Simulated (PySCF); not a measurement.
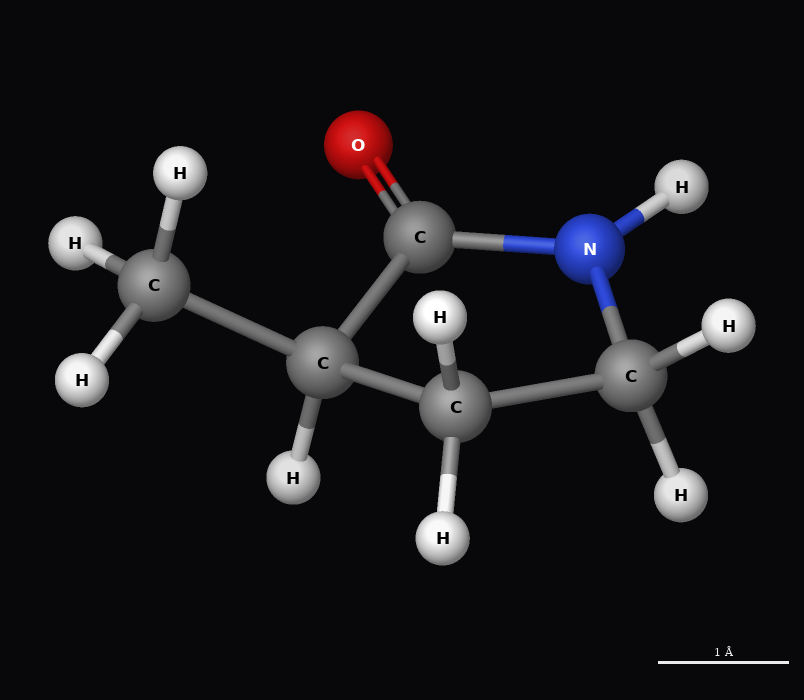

A ball-and-stick model of a molecule. Double and triple bonds are drawn as two and three sticks.

The geometry was computed by an optimisation with GFN2-xTB. No frequency run is at hand to confirm it as a minimum.

**Which formula does it have?**

C₅H₉NO, 16 atoms: 5 carbon, 9 hydrogen, 1 nitrogen and 1 oxygen.

**Does it have rings?**

Independent rings (smallest set): 1 of 5 members.

**How many bonds of each kind are drawn?**

8 C–H, 4 C–C, 2 C–N, 1 C–O, 1 N–H.

**Write the SMILES.**

C[C@@H]1CCNC1=O

**Name functional groups in it.**

Among them: amide.

More results for the same structure follow; atom numbers are the same in all pictures, views and colours differ.

Geometry

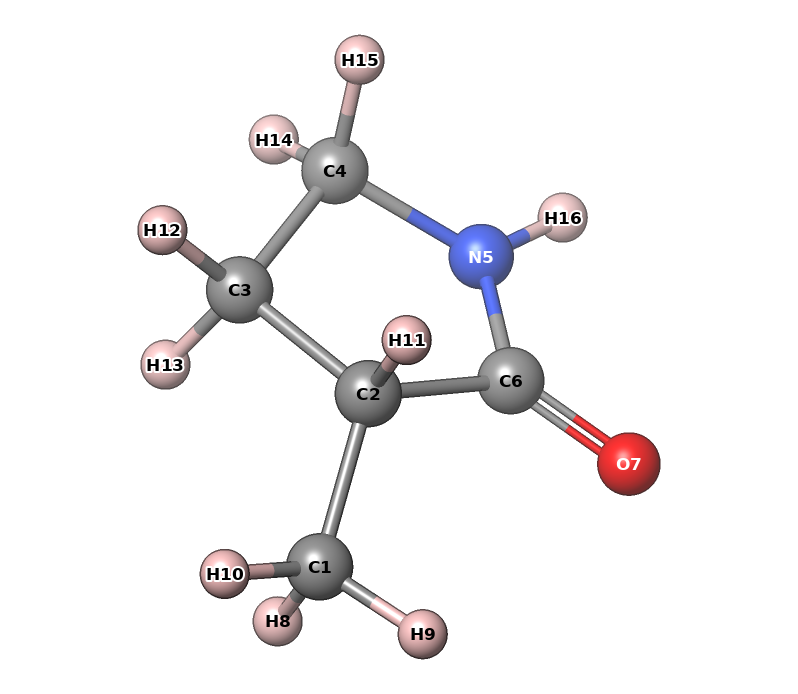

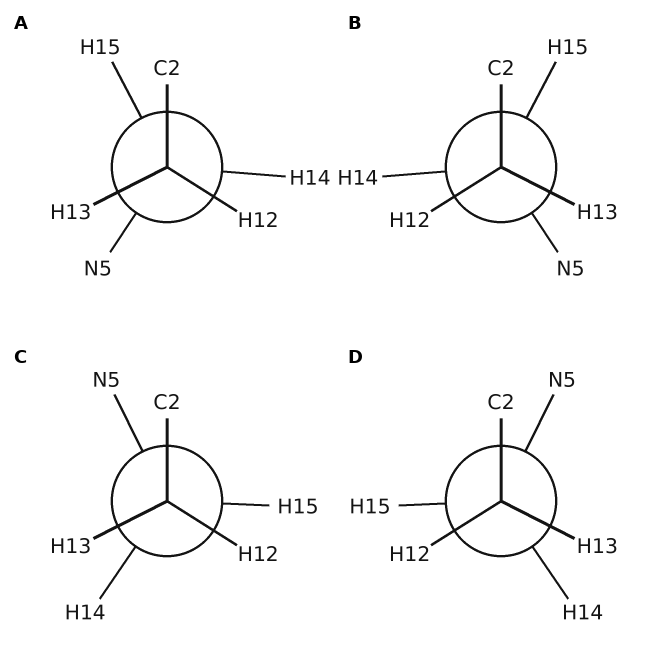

Distant atoms are faded towards the background colour. Bonds that would overlap in a projection are set slightly apart. No frequency run is at hand to confirm it as a minimum.

**Which Newman projection shows the view along C3–C4, with C3 in front?**

D. The torsion angle C2–C3–C4–N5 is 26°, synperiplanar.

Electronic properties

No frequency run is at hand to confirm it as a minimum. Level of theory: B3LYP/pcJ-1, gas phase (PySCF 2.14.0).

**Estimate the LUMO energy (Kohn–Sham orbital).**

0.63 eV.

**Give the HOMO energy (Kohn–Sham orbital) at this level.**

−6.77 eV.

**Give the dipole moment at this level.**

4.02 D.

Quadrupole coupling

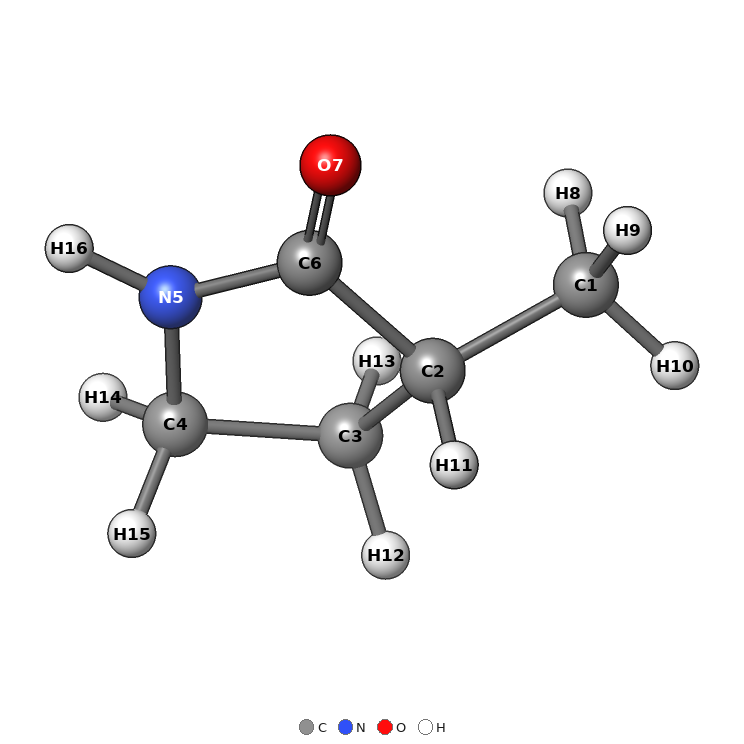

No frequency run is at hand to confirm it as a minimum. Electric field gradients from the ground-state density, B3LYP/pcJ-1 (PySCF 2.14.0), non-relativistic apart from any core potentials.

Give the largest field-gradient component, the quadrupole coupling constant and the asymmetry for 14N at N5 (Q = 20.44 mb), 17O at O7 (Q = −25.6 mb), 2H at H8 (Q = 2.86 mb), 2H at H9 (Q = 2.86 mb), 2H at H10 (Q = 2.86 mb), 2H at H11 (Q = 2.86 mb).

```csv
atom,V_zz (a.u.),e²qQ/h (MHz),η
N5,−0.974,−4.68,0.10
O7,−1.534,9.23,0.03
H8,0.303,0.203,0.04
H9,0.301,0.202,0.03
H10,0.305,0.205,0.03
H11,0.285,0.191,0.01
```

Spin–spin coupling

No frequency run is at hand to confirm it as a minimum. Level of theory: B3LYP/pcJ-1 indirect spin-spin coupling, non-relativistic, gas phase (PySCF 2.14.0). Isotopes: 13C, 1H, 15N, 17O.

Give the spin–spin coupling constants of these pairs, with the number of bonds between them: C4/N5, N5/C6, N5/H16, C2/N5, C3/N5, N5/H14, N5/H12.

```tsv
pair	bonds apart	J (Hz)
C4, N5	1	−13.0
N5, C6	1	−17.0
N5, H16	1	−97.1
C2, N5	2	−13.1
C3, N5	2	−0.7
N5, H14	2	−0.8
N5, H12	3	−2.6
```

The B3LYP/pcJ-1 indirect spin-spin coupling run behind this (16 atoms in its input) took 84 s (wall time) on one thread (processor not recorded).
